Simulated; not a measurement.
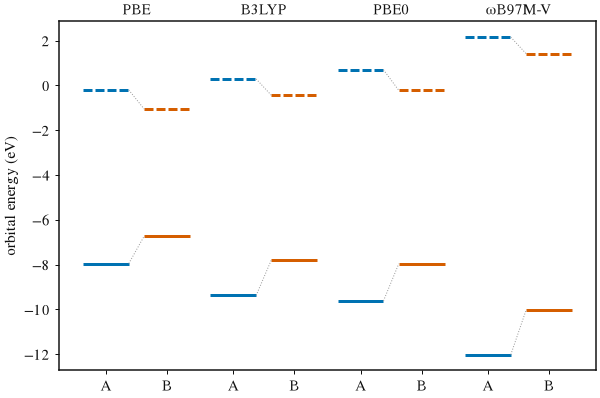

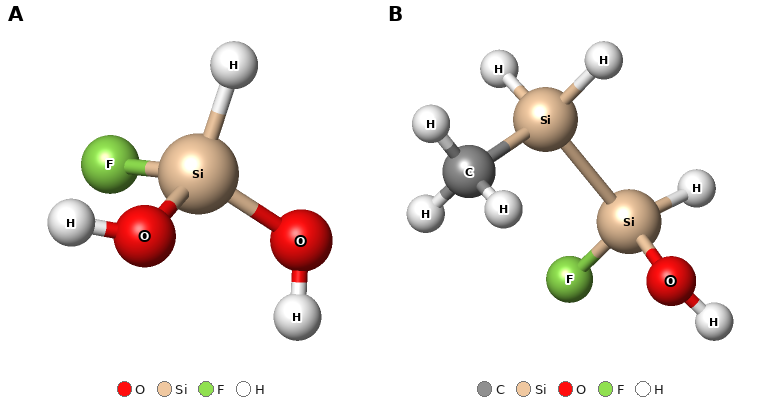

One change: A, SiH₃O₂F (SMILES O[SiH](O)F), becomes B, CH₇FOSi₂ (SMILES C[SiH2][Si@@H](O)F). OH on Si is replaced by CH₅Si (bound through Si). HOMO (solid) and LUMO (dashed) computed in def2-TZVPP at PBE0-D4/def2-TZVP geometries, both minima by their frequencies, gas phase. Empty levels above zero depend strongly on the basis.

Q: What does the change do to HOMO and LUMO?

A: PBE: the HOMO rises by 1.22 eV, the LUMO falls by 0.85 eV, and the separation goes from 7.75 to 5.69 eV. B3LYP: the HOMO rises by 1.60 eV, the LUMO falls by 0.73 eV, and the separation goes from 9.67 to 7.34 eV. PBE0: the HOMO rises by 1.66 eV, the LUMO falls by 0.92 eV, and the separation goes from 10.32 to 7.75 eV. ωB97M-V: the HOMO rises by 1.99 eV, the LUMO falls by 0.74 eV, and the separation goes from 14.18 to 11.45 eV.

Q: Do the functionals agree on the effect?

A: They agree on the direction for both levels; the HOMO shift lies between 1.22 and 1.99 eV and the LUMO shift between −0.92 and −0.73 eV, while the separations themselves differ by up to 6.4 eV between functionals.

Caveats: one conformer of each flexible molecule.
